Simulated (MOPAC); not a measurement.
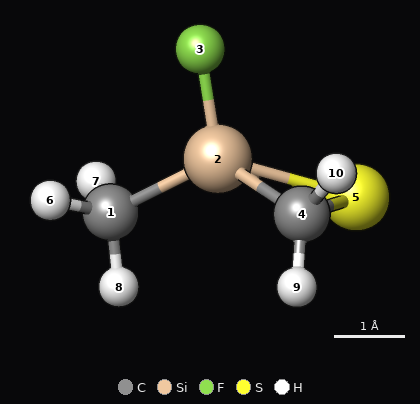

The input geometry (ball-and-stick view, seen at a tilt; atoms are numbered from 1 in the order of the input). Bond lengths as drawn: C–H 1.08 to 1.09 Å, C–S 1.88 Å, C–Si 1.86 to 1.88 Å, F–Si 1.61 Å and S–Si 2.12 Å.

## Polarizability calculation, with input and output: C2H5FSSi

The run: polarizability calculation of C2H5FSSi, SMILES C[Si]1(F)CS1. Method and program: PM3, closed shell (MOPAC 23.2.5).

The geometry comes from this level: GFN2-xTB.

The program's output:
```
MOPAC v23.2.5
PM3 CALCULATION RESULTS

 *  PM3        - The PM3 Hamiltonian to be used
 *  POLAR      - CALCULATE FIRST, SECOND AND THIRD-ORDER POLARIZABILITIES
 *  1SCF       - DO 1 SCF AND THEN STOP
 *  THREADS=1  - MULTI-THREADING NOT USED
PM3 1SCF POLAR(E=(0.0)) AUX(PRECISION=6) T=10M THREADS=1
 C2H5FSSi, PM3
 C[Si]1(F)CS1
  ATOM    CHEMICAL      BOND LENGTH      BOND ANGLE     TWIST ANGLE
 NUMBER    SYMBOL       (ANGSTROMS)      (DEGREES)       (DEGREES)
   (I)                     NA:I           NB:NA:I       NC:NB:NA:I       NA    NB    NC
     1       C          0.00000000       0.0000000       0.0000000        0     0     0
     2      Si          1.87749600  *    0.0000000       0.0000000        1     0     0
     3       F          1.61489100  *  109.6550700  *    0.0000000        2     1     0
     4       C          1.86261100  *  114.3971400  * -150.7343900  *     2     3     1
     5       S          1.88070300  *   69.1745500  * -105.9877700  *     4     2     3
     6       H          1.08566700  *  110.6234300  *  -56.0196900  *     1     2     3
     7       H          1.08617400  *  107.8524000  * -120.8292400  *     1     6     2
     8       H          1.08457700  *  108.4291500  * -116.7781900  *     1     6     7
     9       H          1.07949400  *  121.6696200  *  150.7774900  *     4     2     3
    10       H          1.08040200  *  112.7986900  * -126.8718800  *     4     9     5

          CARTESIAN COORDINATES

    NO.       ATOM           X           Y           Z

     1         C          0.0000      0.0000      0.0000
     2        Si          1.8775      0.0000      0.0000
     3         F          2.4207      1.5208      0.0000
     4         C          3.0123     -1.2223      0.8292
     5         S          3.0703     -1.4179     -1.0404
     6         H         -0.3824      0.5679      0.8426
     7         H         -0.3786      0.4577     -0.9094
     8         H         -0.3951     -1.0083      0.0585
     9         H          2.6334     -2.1109      1.3109
    10         H          3.9639     -0.9029      1.2288

           Empirical Formula: C2 H5 Si F S  =    10 atoms

      MOLECULAR POINT GROUP   :   C1

      RHF CALCULATION, NO. OF DOUBLY OCCUPIED LEVELS = 15

 -------------------------------------------------------------------------------
 PM3 1SCF POLAR(E=(0.0)) AUX(PRECISION=6) T=10M THREADS=1
 C2H5FSSi, PM3
 C[Si]1(F)CS1

     1SCF WAS SPECIFIED, SO BFGS WAS NOT USED
     SCF FIELD WAS ACHIEVED

                              PM3 CALCULATION

          FINAL HEAT OF FORMATION =        -83.88078 KCAL/MOL =    -350.95718 KJ/MOL

          COSMO AREA              =        131.31 SQUARE ANGSTROMS
          COSMO VOLUME            =        123.66 CUBIC ANGSTROMS

          IONIZATION POTENTIAL    =          9.072806 EV
          HOMO LUMO ENERGIES (EV) =         -9.073 -1.535
          NO. OF FILLED LEVELS    =         15
          MOLECULAR WEIGHT        =        108.2054         POINT GROUP:  C1

          MOLECULAR DIMENSIONS (Angstroms)

            Atom       Atom       Distance
            H    10    H     7     5.02795
            H     6    S     5     3.46686
            F     3    H     9     3.45387

          SCF CALCULATIONS        =          1

          WALL-CLOCK TIME         =      0.012 SECONDS
          COMPUTATION TIME        =      0.013 SECONDS

  ATOM    CHEMICAL      BOND LENGTH      BOND ANGLE     TWIST ANGLE
 NUMBER    SYMBOL       (ANGSTROMS)      (DEGREES)       (DEGREES)
   (I)                     NA:I           NB:NA:I       NC:NB:NA:I       NA    NB    NC
     1       C          0.00000000       0.0000000       0.0000000        0     0     0
     2      Si          1.87749600  *    0.0000000       0.0000000        1     0     0
     3       F          1.61489100  *  109.6550700  *    0.0000000        2     1     0
     4       C          1.86261100  *  114.3971400  * -150.7343900  *     2     3     1
     5       S          1.88070300  *   69.1745500  * -105.9877700  *     4     2     3
     6       H          1.08566700  *  110.6234300  *  -56.0196900  *     1     2     3
     7       H          1.08617400  *  107.8524000  * -120.8292400  *     1     6     2
     8       H          1.08457700  *  108.4291500  * -116.7781900  *     1     6     7
     9       H          1.07949400  *  121.6696200  *  150.7774900  *     4     2     3
    10       H          1.08040200  *  112.7986900  * -126.8718800  *     4     9     5

                             CARTESIAN COORDINATES

   1    C        0.000000000     0.000000000     0.000000000
   2   Si        1.877496000     0.000000000     0.000000000
   3    F        2.420675692     1.520798726     0.000000000
   4    C        3.012272305    -1.222274300     0.829245446
   5    S        3.070269539    -1.417927506    -1.040353419
   6    H       -0.382398410     0.567902282     0.842574204
   7    H       -0.378601358     0.457692752    -0.909369185
   8    H       -0.395136791    -1.008340704     0.058508205
   9    H        2.633364059    -2.110926132     1.310944273
  10    H        3.963891198    -0.902873318     1.228836456

           Empirical Formula: C2 H5 Si F S  =    10 atoms

      MOLECULAR POINT GROUP   :   C1

                  EIGENVALUES
 -31.29207 -29.62507 -21.91860 -21.67795 -16.78593 -16.52181 -16.42281 -15.11754
 -14.33119 -14.24792 -13.66755 -12.43111 -11.48701  -9.76772  -9.07281  -1.53523
  -0.27004   0.55516   0.68381   1.14618   3.99614   4.04961   4.08355   4.13946
   4.23979

              NET ATOMIC CHARGES AND DIPOLE CONTRIBUTIONS

  ATOM NO.   TYPE          CHARGE      No. of ELECS.   s-Pop       p-Pop
    1          C          -0.278945        4.2789     1.15541     3.12354
    2         Si           0.753208        3.2468     0.94357     2.30322
    3          F          -0.267119        7.2671     1.60712     5.66000
    4          C          -0.346470        4.3465     1.19908     3.14739
    5          S          -0.278402        6.2784     1.94414     4.33426
    6          H           0.068948        0.9311     0.93105
    7          H           0.070549        0.9295     0.92945
    8          H           0.070664        0.9293     0.92934
    9          H           0.101620        0.8984     0.89838
   10          H           0.105948        0.8941     0.89405
 DIPOLE           X         Y         Z       TOTAL
 POINT-CHG.    -2.518     0.490     1.267     2.862
 HYBRID        -0.100     0.149     0.645     0.669
 SUM           -2.618     0.639     1.912     3.304

          ATOMIC ORBITAL ELECTRON POPULATIONS

     Atom    s        px        py        pz
    1  C   1.15541   1.04306   1.04209   1.03839
    2 Si   0.94357   0.80858   0.69992   0.79472
    3  F   1.60712   1.93944   1.77049   1.95007
    4  C   1.19908   1.10282   1.10707   0.93750
    5  S   1.94414   1.66887   1.58794   1.07744
    6  H   0.93105
    7  H   0.92945
    8  H   0.92934
    9  H   0.89838
   10  H   0.89405

          MOLECULAR WEIGHT =  108.21

          ROTATIONAL CONSTANTS IN CM(-1)

          A =    0.15422714   B =    0.07994087   C =    0.06811685

           PRINCIPAL MOMENTS OF INERTIA IN UNITS OF 10**(-40)*GRAM-CM**2

          A =      181.5034   B =      350.1682   C =      410.9520

 ROTATION MATRIX FOR ORIENTATION OF MOLECULE:

         0.665494    0.742320    0.077965
        -0.711496    0.662470   -0.234322
        -0.225591    0.100467    0.969028

          CARTESIAN COORDINATES

    NO.       ATOM         X         Y         Z

     1         C       -1.7376   -1.4092   -0.0596
     2        Si       -0.4881   -0.0155    0.0867
     3         F       -1.2087    1.3952   -0.2273
     4         C        0.9497    0.1005    1.2652
     5         S        1.5492   -0.1739   -0.4961
     6         H       -2.5862   -1.2322    0.5940
     7         H       -2.1100   -1.4784   -1.0776
     8         H       -1.2963   -2.3646    0.2025
     9         H        1.2211   -0.7211    1.9107
    10         H        1.2656    1.0586    1.6518

 ENERGY OF "REORIENTED" SYSTEM WITHOUT FIELD:      -83.8807798969

  NFREQ=  1  IWFLB=  0  IBET=  1  IGAM=  1
  ATOL= 0.10000D-02  BTOL= 0.10000D-02    MAXITU=  500    MAXITA=  150

 CALCULATION OF STATIC FIELD QUANTITIES

 +++++ ALPHA AT       0.00000 EV.

                           COMPONENTS OF ALPHA

                     *X           *Y           *Z
           *=X:      39.1604       4.7571      -2.4611
           *=Y:      -1.5529      30.3603       5.4444
           *=Z:      -2.9064       1.0542      32.5090

  ISOTROPIC AVERAGE ALPHA =      34.00989 A.U. =      5.03975 ANG.**3

 +++++ BETA (SECOND HARMONIC GENERATION) AT       0.00000 EV.

                              COMPONENTS OF BETA
            *XX         *XY         *YY         *XZ         *YZ         *ZZ
   *=X   384.37257   -15.43591   -48.68582   -32.41800    11.31296     7.91510
   *=Y   -18.98869   -31.01913    -2.62449    18.20917   -26.70530    -8.96308
   *=Z    -4.17354     2.58170   -20.99627     4.45565   -16.89797   -62.27517

 AVERAGE BETAX(SHG) VALUE AT   0.00000 EV =        211.8440 a.u. =  0.183021E-29 ESU
 AVERAGE BETAY(SHG) VALUE AT   0.00000 EV =        -20.0986 a.u. = -0.173640E-30 ESU
 AVERAGE BETAZ(SHG) VALUE AT   0.00000 EV =        -66.0484 a.u. = -0.570620E-30 ESU

 AVERAGE BETA (SHG) VALUE AT   0.00000 EV =        222.8098 a.u. =  0.192495E-29 ESU
   (1 a.u. = 8.639418X10-33 esu)

 +++++ ALPHA AT       0.00000 EV.

                           COMPONENTS OF ALPHA

                     *X           *Y           *Z
           *=X:      40.2845       5.9455      -2.0332
           *=Y:      -1.5051      30.3521       5.4709
           *=Z:      -4.2168       0.6983      32.4779

  ISOTROPIC AVERAGE ALPHA =      34.37151 A.U. =      5.09333 ANG.**3

 GAMMA (THIRD HARMONIC GENERATION) AT    0.00000 EV.

 GAMMA(X,X,X,X) =          9922.76352
 GAMMA(Y,Y,Y,Y) =          2210.20204
 GAMMA(Z,Z,Z,Z) =           459.16628
 GAMMA(X,X,Y,Y) =          2033.69106
 GAMMA(X,X,Z,Z) =           405.55616
 GAMMA(Y,Y,X,X) =          2957.24910
 GAMMA(Y,Y,Z,Z) =           458.98036
 GAMMA(Z,Z,X,X) =          1528.42531
 GAMMA(Z,Z,Y,Y) =           588.23856

 AVERAGE GAMMA VALUE AT    0.00000 =          4112.85448 a.u. =         2071.52248 ESU (X10-39)

 *                    *
 * JOB ENDED NORMALLY *
 *                    *

 TOTAL JOB TIME:             0.03 SECONDS

 == MOPAC DONE ==
```

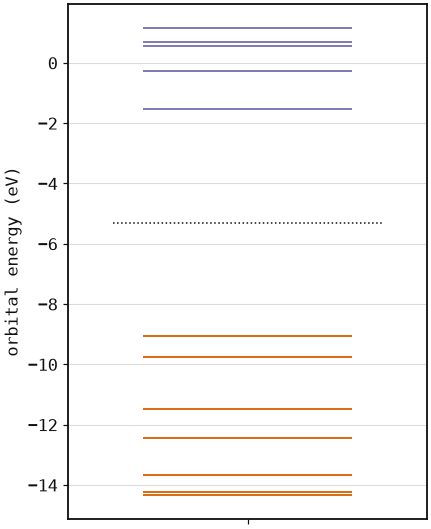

Orbital energies near the frontier; the dotted line parts filled from empty levels, and levels within 0.02 eV of each other stand side by side. Highest filled −9.07 eV, lowest empty −1.54 eV, 7.53 eV apart.

This output came from the following input.

Input (c2h5fssi.mop):
```
PM3 1SCF POLAR(E=(0.0)) AUX(PRECISION=6) T=10M THREADS=1
C2H5FSSi, PM3
C[Si]1(F)CS1
C     0.000000  0    0.000000  0    0.000000  0   0   0   0
Si    1.877496  1    0.000000  0    0.000000  0   1   0   0
F     1.614891  1  109.655070  1    0.000000  0   2   1   0
C     1.862611  1  114.397140  1 -150.734390  1   2   3   1
S     1.880703  1   69.174550  1 -105.987770  1   4   2   3
H     1.085667  1  110.623430  1  -56.019690  1   1   2   3
H     1.086174  1  107.852400  1 -120.829240  1   1   6   2
H     1.084577  1  108.429150  1 -116.778190  1   1   6   7
H     1.079494  1  121.669620  1  150.777490  1   4   2   3
H     1.080402  1  112.798690  1 -126.871880  1   4   9   5
```

Launched with:
```bash
mopac c2h5fssi.mop
```

Results in brief:

```json
{"quantity": "outcome", "value": "converged"}
{"quantity": "heat of formation", "value": "−83.88 kcal/mol"}
{"quantity": "basis functions", "value": "25"}
{"quantity": "HOMO", "value": "−9.07 eV"}
{"quantity": "LUMO", "value": "−1.53 eV"}
{"quantity": "dipole moment", "value": "3.30 D"}
{"quantity": "hardware", "value": "1 thread of Arm Neoverse N1, 98 GiB of memory available, shared host"}
{"quantity": "peak memory", "value": "0.11 GiB"}
```

Remarks:

MOPAC's energies along a path are heats of formation.
